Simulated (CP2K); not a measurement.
**GaH2SF (SMILES [F][GaH][SH]) at PM3**

Aim: the vertical electron affinity of GaH2SF at PM3, from 2 runs. 

Program for the calculation: CP2K 2026.2.

6 further runs of the same task are left out: 4 that didn't finish, 2 set aside as unsound or not needed.

## (1) The structure to begin with

GaH2SF: 5 atoms, total charge 0, spin state singlet. SMILES: `[F][GaH][SH]`. Geometry: a GFN2-xTB relaxation, a rough one for these elements and not checked as a minimum. This is one conformer, not always the lowest.

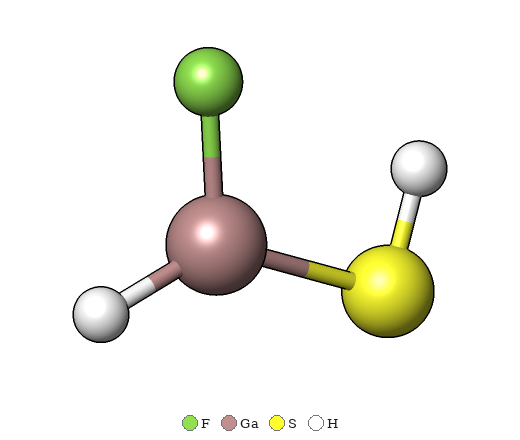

The structure, seen from a chosen angle (fluorine green, gallium pink, sulfur yellow, hydrogen white).

## (2) Energy and forces at PM3

Input file gas.inp:

```
&FORCE_EVAL
  METHOD QUICKSTEP
  &DFT
    &QS
      METHOD PM3
      EPS_DEFAULT 1.0E-10
      &SE
        &COULOMB
          CUTOFF [angstrom] 50
          RC_RANGE [angstrom] 0
        &END COULOMB
        &EXCHANGE
          CUTOFF [angstrom] 50
          RC_RANGE [angstrom] 0
        &END EXCHANGE
      &END SE
    &END QS
    &POISSON
      PERIODIC NONE
      POISSON_SOLVER ANALYTIC
    &END POISSON
    &SCF
      SCF_GUESS ATOMIC
      EPS_SCF 1.0E-06
      MAX_SCF 40
      &OT
        MINIMIZER DIIS
        PRECONDITIONER FULL_ALL
      &END OT
      &OUTER_SCF
        EPS_SCF 1.0E-06
        MAX_SCF 5
      &END OUTER_SCF
    &END SCF
    &PRINT
      &MOMENTS
        PERIODIC F
        REFERENCE COM
        MAX_MOMENT 1
      &END MOMENTS
      &MO_CUBES
        NLUMO 1
        NHOMO -1
        WRITE_CUBE F
      &END MO_CUBES
      &HIRSHFELD OFF
      &END HIRSHFELD
    &END PRINT
  &END DFT
  &SUBSYS
    &CELL
      ABC 12.9 13.2 11.9
      PERIODIC NONE
    &END CELL
    &COORD
      F      5.008520     6.910870     6.899995
      Ga     6.012430     6.238400     5.622095
      S      7.891480     7.383880     5.362475
      H      5.326180     5.009840     5.000005
      H      7.485780     8.190160     6.342655
    &END COORD
  &END SUBSYS
  &PRINT
    &FORCES ON
    &END FORCES
  &END PRINT
&END FORCE_EVAL

&GLOBAL
  PROJECT gas
  RUN_TYPE ENERGY_FORCE
  PRINT_LEVEL MEDIUM
&END GLOBAL
```

Command:

```bash
OMP_NUM_THREADS=1 cp2k.psmp -i gas.inp -o gas.out
```

Standard output:

```text
CP2K| version string:                                       CP2K version 2026.2
[...]
 GLOBAL| Method name                                                        CP2K
[...]
 GLOBAL| Run type                                                   ENERGY_FORCE
[...]
                             - Atoms:                                          5
[...]
                             - Spherical basis functions:                     14
[...]
 Number of electrons:                                                         18
[...]
     1 OT DIIS     0.15E+00    0.0     0.31121953       -24.6639647997 -2.47E+01
[...]
    15 OT DIIS     0.15E+00    0.0     0.00000071       -26.3304873473 -1.60E-10
  *** SCF run converged in    15 steps ***
  Core-core repulsion energy [eV]:                            571.15540582191306
  Core Hamiltonian energy [eV]:                             -1190.61689350287838
  Two-electron integral energy [eV]:                         -194.05502131359953
  Electronic energy [eV]:                                   -1287.64440415967806
  Total energy [eV]:                                         -716.48899833776511
  Atomic reference energy [eV]:                               715.49882461024913
  Heat of formation [kcal/mol]:                               -22.83395041440242
[...]
 SE_DIPOLE| Moment [Debye]         -0.82090980       0.52088747       1.03059415
 SE_DIPOLE| Derivative [a.u.]       0.00000000       0.00000000       0.00000000
 *** WARNING in qs_scf_post_se.F:140 :: Printing of MO cube files not ***
 *** implemented for Semi-Empirical method.                           ***
 ENERGY| Total FORCE_EVAL ( QS ) energy [hartree]            -26.330487347323373
 FORCES| Atomic forces [hartree/bohr]
 FORCES|   Atom     x               y               z               |f|
 FORCES|      1  6.72092910E-03 -3.35179891E-03 -7.58289912E-03   1.06726662E-02
 FORCES|      2  1.10530899E-03  2.27035792E-02  1.94213749E-02   2.98975587E-02
 FORCES|      3 -5.92001880E-03  3.26018103E-04  4.18442686E-03   7.25688215E-03
 FORCES|      4 -8.57973105E-03 -2.14477266E-02 -1.31525487E-02   2.65820672E-02
 FORCES|      5  6.67351175E-03  1.76992823E-03 -2.87035393E-03   7.47712089E-03
 FORCES| Sum     2.15105711E-16 -2.49800181E-16 -2.22044605E-16
 FORCES| Total atomic force                                       3.97459940E-16
[...]
```

It took 1.9 s on 1 thread of Intel Xeon Platinum 8259CL at 2.50GHz (Skylake/Cascade Lake), shared host; peak memory 0.19 GiB.

## (3) The doublet anion, same level

Input file gas.inp:

```
&GLOBAL
   PROJECT_NAME gas
   RUN_TYPE ENERGY_FORCE
   PRINT_LEVEL MEDIUM
&END GLOBAL

&FORCE_EVAL
   METHOD Quickstep
   &DFT
      CHARGE -1
      MULTIPLICITY 2
      LSD T
      &QS
         METHOD PM3
         EPS_DEFAULT 1.0E-10
         &SE
            &COULOMB
               CUTOFF [angstrom] 50
               RC_RANGE [angstrom] 0
            &END COULOMB
            &EXCHANGE
               CUTOFF [angstrom] 50
               RC_RANGE [angstrom] 0
            &END EXCHANGE
         &END SE
      &END QS
      &POISSON
         PERIODIC NONE
         POISSON_SOLVER ANALYTIC
      &END POISSON
      ! SCF settings
      &SCF
         SCF_GUESS ATOMIC
         EPS_SCF 1.0E-06
         MAX_SCF 40
         &OT ON
            MINIMIZER CG
            PRECONDITIONER FULL_SINGLE_INVERSE
         &END OT
         &OUTER_SCF
            EPS_SCF 1.0E-06
            MAX_SCF 10
         &END OUTER_SCF
      &END SCF
      &PRINT
         &MOMENTS
            PERIODIC F
            REFERENCE COM
            MAX_MOMENT 1
         &END MOMENTS
         &MO_CUBES
            NLUMO 1
            NHOMO -1
            WRITE_CUBE F
         &END MO_CUBES
         &HIRSHFELD OFF
         &END HIRSHFELD
      &END PRINT
   &END DFT
   &SUBSYS
      &CELL
         ABC [angstrom] 12.9 13.2 11.9
         PERIODIC NONE
      &END CELL
      &COORD
         F      5.008520     6.910870     6.899995
         Ga     6.012430     6.238400     5.622095
         S      7.891480     7.383880     5.362475
         H      5.326180     5.009840     5.000005
         H      7.485780     8.190160     6.342655
      &END COORD
   &END SUBSYS
   ! extra output
   &PRINT
      &FORCES ON
      &END FORCES
   &END PRINT
&END FORCE_EVAL
```

Command:

```bash
OMP_NUM_THREADS=1 cp2k.psmp -i gas.inp > gas.out 2>&1
```

Standard output:

```text
CP2K| version string:                                       CP2K version 2026.2
[...]
 GLOBAL| Method name                                                        CP2K
[...]
 GLOBAL| Run type                                                   ENERGY_FORCE
[...]
                             - Atoms:                                          5
[...]
                             - Spherical basis functions:                     14
[...]
 Number of electrons:                                                         10
[...]
     1 OT CG       0.80E-01    0.0     0.12313902       -24.9542190859 -2.50E+01
[...]
    24 OT CG       0.67E+00    0.0     0.00000075       -26.4683559079 -9.65E-11
  *** SCF run converged in    24 steps ***
  Core-core repulsion energy [eV]:                            571.15540582191306
  Core Hamiltonian energy [eV]:                             -1203.59337360735276
  Two-electron integral energy [eV]:                         -175.60524975118943
  Electronic energy [eV]:                                   -1291.39599848294756
  Total energy [eV]:                                         -720.24059266103450
  Atomic reference energy [eV]:                               715.49882461024913
  Heat of formation [kcal/mol]:                              -109.34777760651228
[...]
 SE_DIPOLE| Moment [Debye]         -2.10287268      -1.09898198       0.46070358
 SE_DIPOLE| Derivative [a.u.]       0.00000000       0.00000000       0.00000000
 *** WARNING in qs_scf_post_se.F:140 :: Printing of MO cube files not ***
 *** implemented for Semi-Empirical method.                           ***
 ENERGY| Total FORCE_EVAL ( QS ) energy [hartree]            -26.468355907901870
 FORCES| Atomic forces [hartree/bohr]
 FORCES|   Atom     x               y               z               |f|
 FORCES|      1  6.80095758E-03 -6.46588163E-03 -1.03865699E-02   1.39979100E-02
 FORCES|      2  6.56253681E-03  3.27805601E-02  2.46119236E-02   4.15135977E-02
 FORCES|      3 -5.13389380E-03 -2.74200189E-03  9.71828234E-04   5.90083807E-03
 FORCES|      4 -8.57455204E-03 -2.00468030E-02 -1.19208811E-02   2.48496410E-02
 FORCES|      5  3.44951451E-04 -3.52587365E-03 -3.27630082E-03   4.82544543E-03
 FORCES| Sum     2.91433544E-16  1.11022302E-16 -2.49800181E-16
 FORCES| Total atomic force                                       3.99574264E-16
[...]
```

Wall time 4.5 s (1 thread of Intel Xeon Platinum 8259CL at 2.50GHz (Skylake/Cascade Lake), shared host); peak memory 0.18 GiB.

## (4) Outcome

At PM3:

| quantity | value |
| --- | --- |
| singlet GaH2SF: total energy | -26.33049 Eh |
| singlet GaH2SF: dipole moment | 1.42 D |
| singlet GaH2SF: heat of formation at this unrelaxed shape | -22.8 kcal/mol |
| singlet GaH2SF: largest force on an atom | 1.537 eV/Å |
| doublet anion: total energy | -26.46836 Eh |
| doublet anion: heat of formation at this unrelaxed shape | -109.3 kcal/mol |
| doublet anion: largest force on an atom | 2.135 eV/Å |
| vertical electron affinity (to the doublet anion) | 3.752 eV |

**Reading.** At fixed nuclei the extra electron is bound by 3.75 eV (87 kcal/mol). The largest force (singlet GaH2SF) is 1.54 eV/Å: the shape isn't a stationary point for this species at this level. A minimal valence basis can't be trusted even for the sign of an electron affinity.
